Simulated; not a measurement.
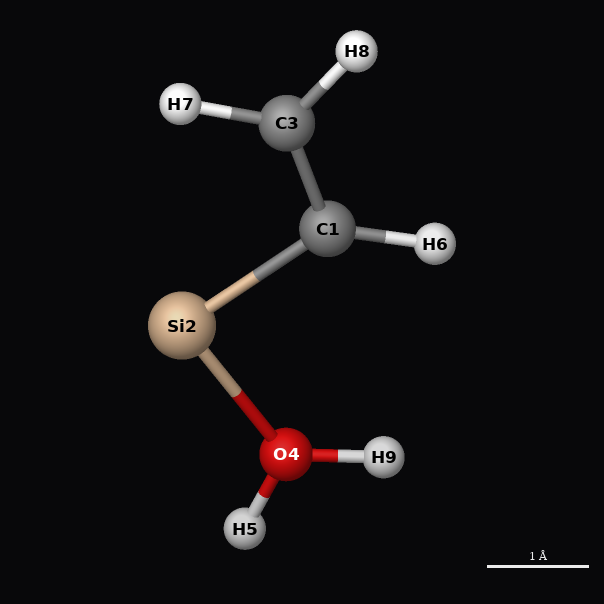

The atoms are numbered. Charge +1, singlet. The computed structure is the end point of a PBE0-D4/def2-TZVP optimisation. No frequency run is at hand to confirm it as a minimum.

Give these bond angles: Si2–C1–C3, Si2–C1–H6, C3–C1–H6, C1–Si2–O4, C1–C3–H7, C1–C3–H8, Si2–O4–H5, Si2–O4–H9.

```csv
angle,degrees
Si2–C1–C3,110.1
Si2–C1–H6,130.8
C3–C1–H6,119.2
C1–Si2–O4,94.6
C1–C3–H7,121.9
C1–C3–H8,122.9
Si2–O4–H5,122.0
Si2–O4–H9,127.2
```

Run time: the PBE0-D4/def2-TZVP run behind this (9 atoms in its input) needed 30 s of wall time on 2 threads of Arm Neoverse V1. The host was shared, and the program was a development build.
